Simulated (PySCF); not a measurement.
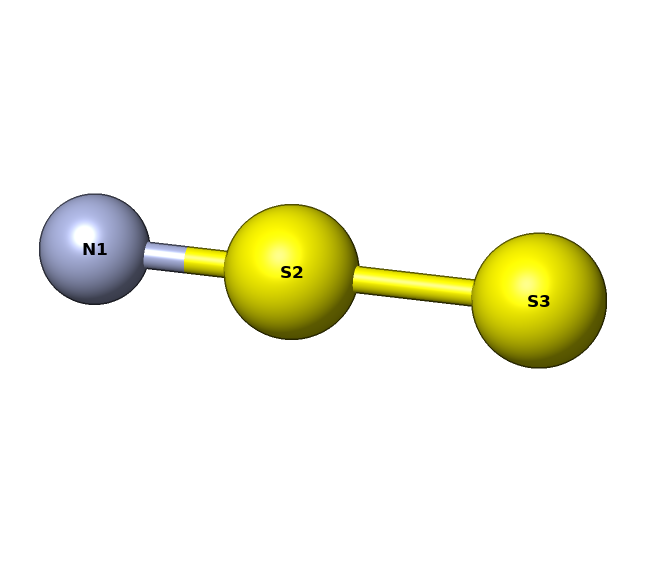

Numbered structure. The species has charge +1 and is a spin singlet. The geometry was computed by an optimisation with PBE/def2-TZVP.

What are the angles N1–S2–S3?

```csv
angle,degrees
N1–S2–S3,180.0
```

The run behind this (3 atoms in its input) took 16 s (wall time) on 2 threads of Arm Neoverse V2. The host was shared with other jobs.
